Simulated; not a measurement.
## Molecular dynamics, with input and output: C$_{3}$H$_{10}$OSn (part 1 of 2)

The run: molecular dynamics of C$_{3}$H$_{10}$OSn. Method and program: RKS PBE/def2-SVP.

It belongs to a series of runs on one base structure; here: dynamics from the start. Figures and captions count atoms from 1; the log counts them from 0 in places.

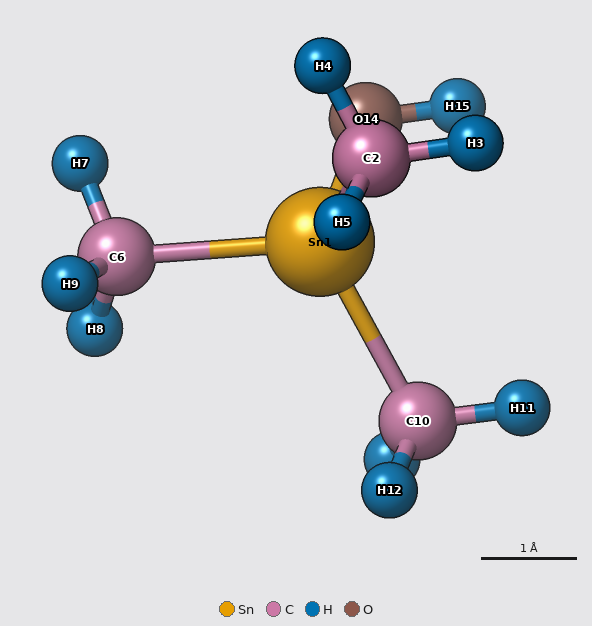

*The structure as given in the input (ball-and-stick view, seen at a tilt; atoms are numbered from 1 in the order of the input). Sticks mark near contacts.*

Bond lengths as drawn: C–H 1.11 Å, C–Sn 2.16 to 2.18 Å, H–O 0.98 Å and O–Sn 2.03 Å.

Summary

- outcome: finished
- mean temperature over the second half: 2354 K
- trajectory: 166 steps, 83 fs
- ensemble: nvt_langevin
- temperature in the input: 3000.0 K
- time step: 0.5 fs
- potential energy (last step): −11137.2485 eV
- mean-field energy (last step): −11137.2485 eV
- largest force (length of the vector) (last step): 5.693 eV/Å
- hardware: 4 threads of Arm Neoverse V1, 24 GiB of memory available, shared host
- wall time: 4.1 min (CPU time 16 min)
- peak memory: 0.19 GiB

So short a trajectory is not equilibrated. The logged temperature at the start can lie below the typed one, since it is counted over all degrees of freedom.

Input file
```yaml
crystal:
  periodic: [false, false, false]
  atoms:
    - { symbol: Sn, position_ang: [0.078157, 0.055537, 0.074198] }
    - { symbol: C, position_ang: [-0.008855, -0.027467, 2.248281] }
    - { symbol: H, position_ang: [-1.056277, -0.119428, 2.595545] }
    - { symbol: H, position_ang: [0.570332, -0.899004, 2.609402] }
    - { symbol: H, position_ang: [0.427922, 0.897557, 2.674307] }
    - { symbol: C, position_ang: [2.107973, 0.040796, -0.674343] }
    - { symbol: H, position_ang: [2.469729, -1.005201, -0.689572] }
    - { symbol: H, position_ang: [2.134166, 0.446754, -1.703585] }
    - { symbol: H, position_ang: [2.770432, 0.646844, -0.026667] }
    - { symbol: C, position_ang: [-1.100909, 1.709971, -0.710289] }
    - { symbol: H, position_ang: [-2.155656, 1.630064, -0.383541] }
    - { symbol: H, position_ang: [-0.686698, 2.66951, -0.34257] }
    - { symbol: H, position_ang: [-1.06198, 1.701243, -1.816441] }
    - { symbol: O, position_ang: [-0.631176, -1.688919, -0.683274] }
    - { symbol: H, position_ang: [-1.574762, -1.797356, -0.461052] }
basis:
  gaussian: { orbitals: def2-SVP }
hamiltonian:
  xc: pbe
md:
  timestep: 0.5
  n_steps: 166
  ensemble: nvt_langevin
  temperature: 3000.0
  initial_velocities: maxwell_boltzmann
  seed: 526286
  friction: 0.01
  masses: [{ species: H, mass: 10.0 }]
```

Launched with:
```bash
dft run input.yaml --threads 4 --pin off --max-ram 5120MiB --backend cpu --events-out ev --progress --plain --runs-dir out
```

Output
```
Engine: dft, aarch64-unknown-linux-gnu
Functional definition: PBE
  parameter kappa = 0.804
  parameter beta = 0.06672455060314922
  exchange = pbe_x(kappa = kappa, mu = beta*pi^2/3)
  correlation = pbe_c(beta = beta)
1488 factors; their error is unknown
mean field evaluation 1: about -11118.0896 eV, gradient 1.0e2 eV
mean field evaluation 2: about -11061.7826 eV, gradient 1.8e2 eV
mean field evaluation 4: about -11141.6505 eV, gradient 9.7e0 eV
mean field evaluation 8: about -11141.8661 eV, gradient 9.2e-2 eV
mean field evaluation 16: about -11141.8190 eV, gradient 7.9e-5 eV
mean field -11141.81898473 eV, -409.4542954928 hartree, gradient 1.0e-5 eV, S^2 0.000000; 0 other end points of the search recorded, 0 dependent functions left out
the calculation of the forces begins
reference -11141.81902854 eV, -409.4542971027 hartree; 29, 29 occupied and 103, 103 virtual orbitals, 1488 factors
md step     0: t =     0.00 fs  T =  2800.0 K  F+E_penalty+E_count = -11141.81898473 eV  E_kin = 5.428920 eV  (28 SCF iters)
these checks for a lower state are left out or cut short: starts, cluster_reference, orbital_swaps, neighbouring_geometries, increment
1488 factors; their error is unknown
mean field -11141.79320023 eV, -409.4533479297 hartree, gradient 1.9e-5 eV, S^2 0.000000; 0 other end points of the search recorded, 0 dependent functions left out
the calculation of the forces begins
reference -11141.79324416 eV, -409.4533495441 hartree; 29, 29 occupied and 103, 103 virtual orbitals, 1488 factors
md step     1: t =     0.50 fs  T =  2869.2 K  F+E_penalty+E_count = -11141.79320023 eV  E_kin = 5.563149 eV  (29 SCF iters)
[... from here on the SCF iterations and repeated set-up lines of each step are left out, up to the last step ...]
md step     2: t =     1.00 fs  T =  2827.8 K  F+E_penalty+E_count = -11141.71844285 eV  E_kin = 5.482744 eV  (29 SCF iters)
md step     3: t =     1.50 fs  T =  2782.9 K  F+E_penalty+E_count = -11141.60262215 eV  E_kin = 5.395804 eV  (29 SCF iters)
md step     4: t =     2.00 fs  T =  2733.1 K  F+E_penalty+E_count = -11141.45314510 eV  E_kin = 5.299115 eV  (29 SCF iters)
md step     5: t =     2.50 fs  T =  2747.4 K  F+E_penalty+E_count = -11141.27684972 eV  E_kin = 5.326966 eV  (29 SCF iters)
md step     6: t =     3.00 fs  T =  2740.1 K  F+E_penalty+E_count = -11141.08268878 eV  E_kin = 5.312864 eV  (29 SCF iters)
md step     7: t =     3.50 fs  T =  2487.9 K  F+E_penalty+E_count = -11140.88064454 eV  E_kin = 4.823882 eV  (29 SCF iters)
md step     8: t =     4.00 fs  T =  2451.6 K  F+E_penalty+E_count = -11140.67670561 eV  E_kin = 4.753437 eV  (29 SCF iters)
md step     9: t =     4.50 fs  T =  2402.2 K  F+E_penalty+E_count = -11140.48411198 eV  E_kin = 4.657573 eV  (29 SCF iters)
md step    10: t =     5.00 fs  T =  2438.4 K  F+E_penalty+E_count = -11140.31059635 eV  E_kin = 4.727784 eV  (29 SCF iters)
md step    11: t =     5.50 fs  T =  2421.3 K  F+E_penalty+E_count = -11140.15160793 eV  E_kin = 4.694599 eV  (29 SCF iters)
md step    12: t =     6.00 fs  T =  2503.1 K  F+E_penalty+E_count = -11140.01441519 eV  E_kin = 4.853297 eV  (29 SCF iters)
md step    13: t =     6.50 fs  T =  2311.2 K  F+E_penalty+E_count = -11139.90513369 eV  E_kin = 4.481246 eV  (29 SCF iters)
md step    14: t =     7.00 fs  T =  2267.9 K  F+E_penalty+E_count = -11139.81524734 eV  E_kin = 4.397141 eV  (30 SCF iters)
md step    15: t =     7.50 fs  T =  2172.3 K  F+E_penalty+E_count = -11139.74328437 eV  E_kin = 4.211833 eV  (30 SCF iters)
md step    16: t =     8.00 fs  T =  2128.7 K  F+E_penalty+E_count = -11139.69602692 eV  E_kin = 4.127408 eV  (30 SCF iters)
md step    17: t =     8.50 fs  T =  2157.0 K  F+E_penalty+E_count = -11139.65953650 eV  E_kin = 4.182211 eV  (30 SCF iters)
md step    18: t =     9.00 fs  T =  2149.8 K  F+E_penalty+E_count = -11139.63278423 eV  E_kin = 4.168161 eV  (30 SCF iters)
md step    19: t =     9.50 fs  T =  2243.4 K  F+E_penalty+E_count = -11139.62320989 eV  E_kin = 4.349680 eV  (29 SCF iters)
md step    20: t =    10.00 fs  T =  2221.3 K  F+E_penalty+E_count = -11139.63044822 eV  E_kin = 4.306904 eV  (30 SCF iters)
md step    21: t =    10.50 fs  T =  2167.0 K  F+E_penalty+E_count = -11139.65396986 eV  E_kin = 4.201671 eV  (30 SCF iters)
md step    22: t =    11.00 fs  T =  2278.1 K  F+E_penalty+E_count = -11139.68616530 eV  E_kin = 4.417076 eV  (30 SCF iters)
md step    23: t =    11.50 fs  T =  2205.9 K  F+E_penalty+E_count = -11139.71905145 eV  E_kin = 4.277036 eV  (30 SCF iters)
md step    24: t =    12.00 fs  T =  2212.3 K  F+E_penalty+E_count = -11139.74642825 eV  E_kin = 4.289446 eV  (30 SCF iters)
md step    25: t =    12.50 fs  T =  2180.5 K  F+E_penalty+E_count = -11139.76240749 eV  E_kin = 4.227799 eV  (30 SCF iters)
md step    26: t =    13.00 fs  T =  2217.9 K  F+E_penalty+E_count = -11139.76118325 eV  E_kin = 4.300300 eV  (29 SCF iters)
md step    27: t =    13.50 fs  T =  2203.7 K  F+E_penalty+E_count = -11139.73347706 eV  E_kin = 4.272718 eV  (29 SCF iters)
md step    28: t =    14.00 fs  T =  2144.7 K  F+E_penalty+E_count = -11139.67531704 eV  E_kin = 4.158339 eV  (29 SCF iters)
md step    29: t =    14.50 fs  T =  2017.6 K  F+E_penalty+E_count = -11139.58160571 eV  E_kin = 3.911844 eV  (30 SCF iters)
md step    30: t =    15.00 fs  T =  2020.8 K  F+E_penalty+E_count = -11139.44692452 eV  E_kin = 3.918052 eV  (29 SCF iters)
md step    31: t =    15.50 fs  T =  2021.3 K  F+E_penalty+E_count = -11139.26991266 eV  E_kin = 3.919171 eV  (30 SCF iters)
md step    32: t =    16.00 fs  T =  1951.8 K  F+E_penalty+E_count = -11139.06407946 eV  E_kin = 3.784430 eV  (30 SCF iters)
md step    33: t =    16.50 fs  T =  1868.9 K  F+E_penalty+E_count = -11138.84637570 eV  E_kin = 3.623672 eV  (30 SCF iters)
md step    34: t =    17.00 fs  T =  1877.1 K  F+E_penalty+E_count = -11138.62587048 eV  E_kin = 3.639479 eV  (30 SCF iters)
md step    35: t =    17.50 fs  T =  1903.9 K  F+E_penalty+E_count = -11138.41790432 eV  E_kin = 3.691523 eV  (30 SCF iters)
md step    36: t =    18.00 fs  T =  1780.2 K  F+E_penalty+E_count = -11138.24080483 eV  E_kin = 3.451667 eV  (30 SCF iters)
md step    37: t =    18.50 fs  T =  1689.7 K  F+E_penalty+E_count = -11138.10937806 eV  E_kin = 3.276253 eV  (30 SCF iters)
md step    38: t =    19.00 fs  T =  1719.3 K  F+E_penalty+E_count = -11138.02938204 eV  E_kin = 3.333615 eV  (30 SCF iters)
md step    39: t =    19.50 fs  T =  1767.4 K  F+E_penalty+E_count = -11137.99210508 eV  E_kin = 3.426883 eV  (30 SCF iters)
md step    40: t =    20.00 fs  T =  1765.3 K  F+E_penalty+E_count = -11137.98155701 eV  E_kin = 3.422671 eV  (32 SCF iters)
md step    41: t =    20.50 fs  T =  1783.9 K  F+E_penalty+E_count = -11137.98901301 eV  E_kin = 3.458859 eV  (32 SCF iters)
md step    42: t =    21.00 fs  T =  1846.1 K  F+E_penalty+E_count = -11138.00441888 eV  E_kin = 3.579457 eV  (31 SCF iters)
md step    43: t =    21.50 fs  T =  1852.0 K  F+E_penalty+E_count = -11138.01372924 eV  E_kin = 3.590894 eV  (32 SCF iters)
md step    44: t =    22.00 fs  T =  1860.7 K  F+E_penalty+E_count = -11138.00805385 eV  E_kin = 3.607695 eV  (31 SCF iters)
md step    45: t =    22.50 fs  T =  1855.5 K  F+E_penalty+E_count = -11137.98200627 eV  E_kin = 3.597548 eV  (32 SCF iters)
md step    46: t =    23.00 fs  T =  1748.6 K  F+E_penalty+E_count = -11137.93333460 eV  E_kin = 3.390322 eV  (32 SCF iters)
md step    47: t =    23.50 fs  T =  1583.5 K  F+E_penalty+E_count = -11137.87546169 eV  E_kin = 3.070239 eV  (32 SCF iters)
md step    48: t =    24.00 fs  T =  1463.8 K  F+E_penalty+E_count = -11137.82066791 eV  E_kin = 2.838114 eV  (32 SCF iters)
md step    49: t =    24.50 fs  T =  1531.6 K  F+E_penalty+E_count = -11137.76500736 eV  E_kin = 2.969523 eV  (32 SCF iters)
md step    50: t =    25.00 fs  T =  1502.5 K  F+E_penalty+E_count = -11137.70637774 eV  E_kin = 2.913254 eV  (32 SCF iters)
md step    51: t =    25.50 fs  T =  1604.3 K  F+E_penalty+E_count = -11137.64789538 eV  E_kin = 3.110541 eV  (32 SCF iters)
md step    52: t =    26.00 fs  T =  1634.3 K  F+E_penalty+E_count = -11137.60283298 eV  E_kin = 3.168710 eV  (32 SCF iters)
md step    53: t =    26.50 fs  T =  1574.2 K  F+E_penalty+E_count = -11137.57602266 eV  E_kin = 3.052218 eV  (32 SCF iters)
md step    54: t =    27.00 fs  T =  1722.0 K  F+E_penalty+E_count = -11137.56494704 eV  E_kin = 3.338727 eV  (33 SCF iters)
md step    55: t =    27.50 fs  T =  1827.5 K  F+E_penalty+E_count = -11137.58360691 eV  E_kin = 3.543435 eV  (32 SCF iters)
md step    56: t =    28.00 fs  T =  1919.5 K  F+E_penalty+E_count = -11137.62624898 eV  E_kin = 3.721794 eV  (32 SCF iters)
md step    57: t =    28.50 fs  T =  1900.8 K  F+E_penalty+E_count = -11137.67949039 eV  E_kin = 3.685528 eV  (32 SCF iters)
md step    58: t =    29.00 fs  T =  2054.6 K  F+E_penalty+E_count = -11137.73771295 eV  E_kin = 3.983642 eV  (31 SCF iters)
md step    59: t =    29.50 fs  T =  2148.1 K  F+E_penalty+E_count = -11137.79732239 eV  E_kin = 4.165018 eV  (32 SCF iters)
md step    60: t =    30.00 fs  T =  2030.4 K  F+E_penalty+E_count = -11137.86365897 eV  E_kin = 3.936698 eV  (33 SCF iters)
md step    61: t =    30.50 fs  T =  2228.7 K  F+E_penalty+E_count = -11137.92769867 eV  E_kin = 4.321315 eV  (33 SCF iters)
md step    62: t =    31.00 fs  T =  2357.4 K  F+E_penalty+E_count = -11137.97315557 eV  E_kin = 4.570781 eV  (32 SCF iters)
md step    63: t =    31.50 fs  T =  2379.6 K  F+E_penalty+E_count = -11137.99802059 eV  E_kin = 4.613883 eV  (33 SCF iters)
md step    64: t =    32.00 fs  T =  2558.0 K  F+E_penalty+E_count = -11137.99930466 eV  E_kin = 4.959639 eV  (33 SCF iters)
md step    65: t =    32.50 fs  T =  2448.4 K  F+E_penalty+E_count = -11137.97301353 eV  E_kin = 4.747150 eV  (34 SCF iters)
md step    66: t =    33.00 fs  T =  2390.9 K  F+E_penalty+E_count = -11137.92577667 eV  E_kin = 4.635623 eV  (34 SCF iters)
md step    67: t =    33.50 fs  T =  2374.0 K  F+E_penalty+E_count = -11137.85567008 eV  E_kin = 4.602908 eV  (34 SCF iters)
md step    68: t =    34.00 fs  T =  2271.9 K  F+E_penalty+E_count = -11137.76714212 eV  E_kin = 4.404932 eV  (34 SCF iters)
md step    69: t =    34.50 fs  T =  2233.3 K  F+E_penalty+E_count = -11137.66725601 eV  E_kin = 4.330153 eV  (33 SCF iters)
md step    70: t =    35.00 fs  T =  2170.7 K  F+E_penalty+E_count = -11137.56637452 eV  E_kin = 4.208780 eV  (34 SCF iters)
md step    71: t =    35.50 fs  T =  2124.4 K  F+E_penalty+E_count = -11137.47764180 eV  E_kin = 4.119049 eV  (35 SCF iters)
md step    72: t =    36.00 fs  T =  2092.0 K  F+E_penalty+E_count = -11137.41374495 eV  E_kin = 4.056143 eV  (35 SCF iters)
md step    73: t =    36.50 fs  T =  2086.8 K  F+E_penalty+E_count = -11137.38412859 eV  E_kin = 4.046136 eV  (35 SCF iters)
md step    74: t =    37.00 fs  T =  2011.5 K  F+E_penalty+E_count = -11137.37238186 eV  E_kin = 3.900163 eV  (35 SCF iters)
md step    75: t =    37.50 fs  T =  1867.9 K  F+E_penalty+E_count = -11137.37939013 eV  E_kin = 3.621596 eV  (34 SCF iters)
md step    76: t =    38.00 fs  T =  1868.4 K  F+E_penalty+E_count = -11137.41182194 eV  E_kin = 3.622714 eV  (34 SCF iters)
md step    77: t =    38.50 fs  T =  1894.0 K  F+E_penalty+E_count = -11137.46414165 eV  E_kin = 3.672303 eV  (33 SCF iters)
md step    78: t =    39.00 fs  T =  1914.7 K  F+E_penalty+E_count = -11137.52981617 eV  E_kin = 3.712345 eV  (33 SCF iters)
md step    79: t =    39.50 fs  T =  1887.5 K  F+E_penalty+E_count = -11137.59970602 eV  E_kin = 3.659726 eV  (33 SCF iters)
md step    80: t =    40.00 fs  T =  1779.4 K  F+E_penalty+E_count = -11137.66062195 eV  E_kin = 3.450051 eV  (33 SCF iters)
md step    81: t =    40.50 fs  T =  1834.7 K  F+E_penalty+E_count = -11137.70670606 eV  E_kin = 3.557246 eV  (33 SCF iters)
md step    82: t =    41.00 fs  T =  1897.7 K  F+E_penalty+E_count = -11137.74188640 eV  E_kin = 3.679455 eV  (33 SCF iters)
md step    83: t =    41.50 fs  T =  2061.9 K  F+E_penalty+E_count = -11137.76885888 eV  E_kin = 3.997793 eV  (33 SCF iters)
md step    84: t =    42.00 fs  T =  1987.1 K  F+E_penalty+E_count = -11137.77819513 eV  E_kin = 3.852785 eV  (33 SCF iters)
md step    85: t =    42.50 fs  T =  1916.1 K  F+E_penalty+E_count = -11137.77147746 eV  E_kin = 3.715071 eV  (33 SCF iters)
md step    86: t =    43.00 fs  T =  1836.1 K  F+E_penalty+E_count = -11137.76316650 eV  E_kin = 3.559963 eV  (34 SCF iters)
md step    87: t =    43.50 fs  T =  1843.6 K  F+E_penalty+E_count = -11137.75958881 eV  E_kin = 3.574580 eV  (34 SCF iters)
md step    88: t =    44.00 fs  T =  1832.3 K  F+E_penalty+E_count = -11137.75523374 eV  E_kin = 3.552672 eV  (34 SCF iters)
md step    89: t =    44.50 fs  T =  1776.3 K  F+E_penalty+E_count = -11137.74751086 eV  E_kin = 3.444022 eV  (34 SCF iters)
md step    90: t =    45.00 fs  T =  1805.2 K  F+E_penalty+E_count = -11137.75150063 eV  E_kin = 3.500137 eV  (34 SCF iters)
md step    91: t =    45.50 fs  T =  1813.4 K  F+E_penalty+E_count = -11137.76615058 eV  E_kin = 3.515948 eV  (34 SCF iters)
md step    92: t =    46.00 fs  T =  2030.2 K  F+E_penalty+E_count = -11137.78616455 eV  E_kin = 3.936297 eV  (34 SCF iters)
md step    93: t =    46.50 fs  T =  2073.6 K  F+E_penalty+E_count = -11137.81377418 eV  E_kin = 4.020494 eV  (34 SCF iters)
md step    94: t =    47.00 fs  T =  2117.8 K  F+E_penalty+E_count = -11137.83948788 eV  E_kin = 4.106277 eV  (34 SCF iters)
md step    95: t =    47.50 fs  T =  2032.2 K  F+E_penalty+E_count = -11137.85453522 eV  E_kin = 3.940288 eV  (34 SCF iters)
md step    96: t =    48.00 fs  T =  2032.1 K  F+E_penalty+E_count = -11137.86477001 eV  E_kin = 3.940090 eV  (34 SCF iters)
md step    97: t =    48.50 fs  T =  2011.6 K  F+E_penalty+E_count = -11137.87760812 eV  E_kin = 3.900236 eV  (33 SCF iters)
md step    98: t =    49.00 fs  T =  2054.1 K  F+E_penalty+E_count = -11137.89227725 eV  E_kin = 3.982646 eV  (34 SCF iters)
md step    99: t =    49.50 fs  T =  1969.4 K  F+E_penalty+E_count = -11137.90151131 eV  E_kin = 3.818521 eV  (34 SCF iters)
md step   100: t =    50.00 fs  T =  2002.1 K  F+E_penalty+E_count = -11137.90384563 eV  E_kin = 3.881957 eV  (35 SCF iters)
md step   101: t =    50.50 fs  T =  2075.0 K  F+E_penalty+E_count = -11137.90851643 eV  E_kin = 4.023130 eV  (35 SCF iters)
md step   102: t =    51.00 fs  T =  2113.3 K  F+E_penalty+E_count = -11137.91151924 eV  E_kin = 4.097461 eV  (35 SCF iters)
md step   103: t =    51.50 fs  T =  2083.7 K  F+E_penalty+E_count = -11137.90756039 eV  E_kin = 4.040116 eV  (35 SCF iters)
md step   104: t =    52.00 fs  T =  2169.1 K  F+E_penalty+E_count = -11137.90245459 eV  E_kin = 4.205580 eV  (35 SCF iters)
md step   105: t =    52.50 fs  T =  2097.2 K  F+E_penalty+E_count = -11137.90137004 eV  E_kin = 4.066285 eV  (35 SCF iters)
md step   106: t =    53.00 fs  T =  2295.8 K  F+E_penalty+E_count = -11137.90767476 eV  E_kin = 4.451392 eV  (35 SCF iters)
md step   107: t =    53.50 fs  T =  2280.5 K  F+E_penalty+E_count = -11137.91896152 eV  E_kin = 4.421615 eV  (35 SCF iters)
md step   108: t =    54.00 fs  T =  2311.3 K  F+E_penalty+E_count = -11137.93269497 eV  E_kin = 4.481305 eV  (34 SCF iters)
md step   109: t =    54.50 fs  T =  2450.2 K  F+E_penalty+E_count = -11137.95112750 eV  E_kin = 4.750614 eV  (34 SCF iters)
md step   110: t =    55.00 fs  T =  2500.5 K  F+E_penalty+E_count = -11137.97633738 eV  E_kin = 4.848132 eV  (34 SCF iters)
md step   111: t =    55.50 fs  T =  2412.7 K  F+E_penalty+E_count = -11138.00382656 eV  E_kin = 4.678016 eV  (34 SCF iters)
md step   112: t =    56.00 fs  T =  2437.7 K  F+E_penalty+E_count = -11138.02906842 eV  E_kin = 4.726531 eV  (34 SCF iters)
md step   113: t =    56.50 fs  T =  2489.2 K  F+E_penalty+E_count = -11138.04510063 eV  E_kin = 4.826243 eV  (34 SCF iters)
md step   114: t =    57.00 fs  T =  2367.5 K  F+E_penalty+E_count = -11138.05566542 eV  E_kin = 4.590378 eV  (34 SCF iters)
md step   115: t =    57.50 fs  T =  2289.0 K  F+E_penalty+E_count = -11138.06342273 eV  E_kin = 4.438045 eV  (34 SCF iters)
md step   116: t =    58.00 fs  T =  2296.6 K  F+E_penalty+E_count = -11138.06016481 eV  E_kin = 4.452950 eV  (34 SCF iters)
md step   117: t =    58.50 fs  T =  2301.0 K  F+E_penalty+E_count = -11138.04246207 eV  E_kin = 4.461395 eV  (33 SCF iters)
md step   118: t =    59.00 fs  T =  2487.2 K  F+E_penalty+E_count = -11138.01914227 eV  E_kin = 4.822434 eV  (34 SCF iters)
md step   119: t =    59.50 fs  T =  2448.7 K  F+E_penalty+E_count = -11137.99608201 eV  E_kin = 4.747719 eV  (34 SCF iters)
md step   120: t =    60.00 fs  T =  2457.9 K  F+E_penalty+E_count = -11137.97204970 eV  E_kin = 4.765662 eV  (35 SCF iters)
md step   121: t =    60.50 fs  T =  2443.6 K  F+E_penalty+E_count = -11137.95044115 eV  E_kin = 4.737888 eV  (35 SCF iters)
md step   122: t =    61.00 fs  T =  2379.5 K  F+E_penalty+E_count = -11137.93726412 eV  E_kin = 4.613686 eV  (35 SCF iters)
md step   123: t =    61.50 fs  T =  2336.3 K  F+E_penalty+E_count = -11137.92664092 eV  E_kin = 4.529895 eV  (35 SCF iters)
md step   124: t =    62.00 fs  T =  2409.3 K  F+E_penalty+E_count = -11137.91603641 eV  E_kin = 4.671424 eV  (34 SCF iters)
md step   125: t =    62.50 fs  T =  2339.5 K  F+E_penalty+E_count = -11137.90729623 eV  E_kin = 4.536004 eV  (35 SCF iters)
```
